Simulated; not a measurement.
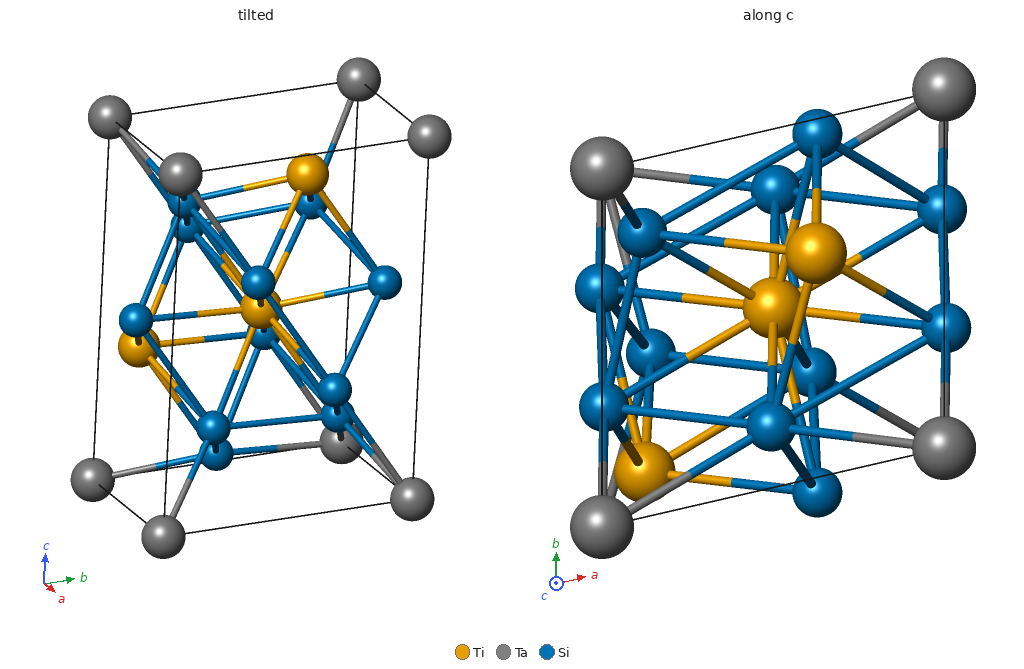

This ball-and-stick model is shown slightly off an axis and along the c axis. Lines trace the edges of the unit cell.

TaTi3Si8, a = 4.795 Å, b = 4.920 Å, c = 7.673 Å, α = 79.63°, β = 81.26°, γ = 75.76°. It goes back to a structure type filled with these elements by a generator (whether the compound takes this form wasn't checked). Earlier steps of the study, as a rule a relaxation of our own, may have changed the cell and positions, so they can lie some per cent off the listed ones. The program was used for an electronic-structure calculation on it.

This one geometry was computed with an electronic-structure code (DFT, plane waves, PAW) at three levels of theory: r2SCAN, LDA and PBE.

Question: Which level gives the highest pressure at this volume, and what does that say about its equilibrium volume?

Answer: Highest: PBE (0.0 GPa), which points to the largest equilibrium volume. Lowest, with the smallest volume: LDA (-7.3 GPa). Levels within 0.5 GPa of each other can't be told apart.

Question: How does the band gap change with the level of theory?

Answer: All levels give a metal.

Question: Collect the results in a table.

Answer:
| level | cutoff (eV) | k-mesh of the run's cell | gap (eV) | pressure (GPa) |
| --- | --- | --- | --- | --- |
| r2SCAN | 500 | 8×8×6 | metal | -2.5 |
| LDA | 420 | 8×8×6 | metal | -7.3 |
| PBE | 420 | 8×8×6 | metal | 0.0 |

Gaps are taken on the k-mesh, the band path or extra points of each run.

Wall times with 12 atoms in the input: PBE single point, 6.3 min; LDA single point, 7.4 min; r2SCAN single point, 12 min. They ran on 4 threads of AMD EPYC (Zen 3). Launch command: `dft run input.yaml --threads 4 --pin off --max-ram 8192MiB --backend cpu --events-out ev --progress --plain --runs-dir out`. Each time covers all that its run computed. The hosts were shared with other jobs. The program was a development build.
